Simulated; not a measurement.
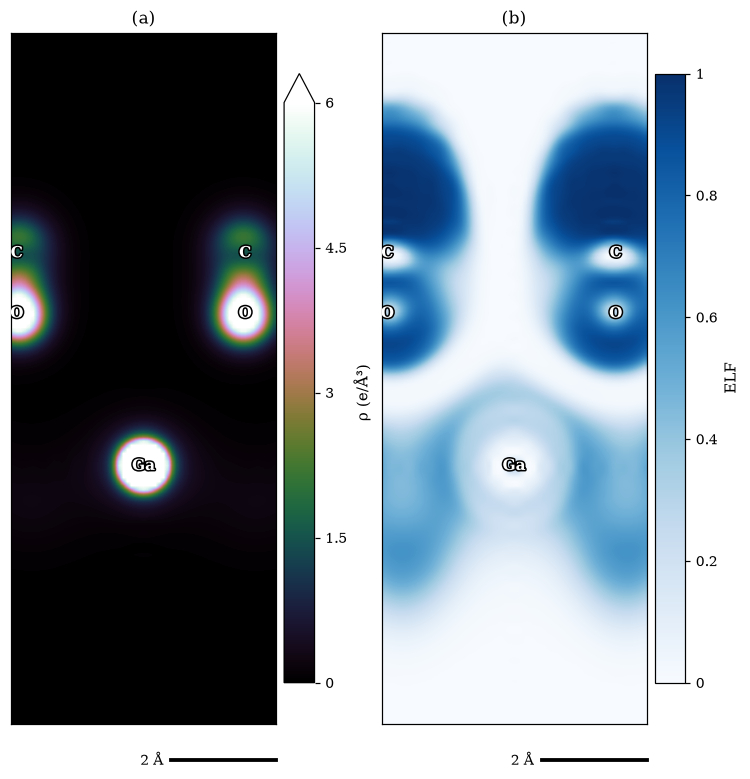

*GaSbCO (slab). (a) valence pseudo-density; (b) electron localisation function on the (100) plane of the calculation cell, a cut from vacuum to vacuum.*

Not relaxed (largest force 1.6 eV/Å); PAW files of the earlier set (soft_1).

Method: DFT PBE+D3(BJ), scalar-relativistic, plane waves, PAW.

Core electrons are frozen (PAW), and the valence fields are smoothed inside the atomic spheres.

Question: Interpret the plot.

Answer: Atoms in the plane: Ga, O and C. C–O (1.15 Å): ρ at the midpoint is about 3.9 e/Å³; the ELF peaks at about 0.85 between the atoms (inside overlapping PAW spheres, so only a guide): a short, multiple covalent bond. The density dies away to nearly zero in the vacuum. The ELF also peaks beside O, away from the bonds: lone-pair regions.

Question: Metal or insulator at this level of theory?

Answer: It is gapped, with a Kohn–Sham gap of 0.94 eV on the k-point mesh, an upper bound to the gap of this method.

A run of the PBE+D3(BJ) single point behind this (4 atoms in its input) took 10 s of wall time on one thread of Intel Xeon 6975P-C (Granite Rapids), with a peak memory of 0.55 GiB. The host was shared with other jobs. The program was a development build.
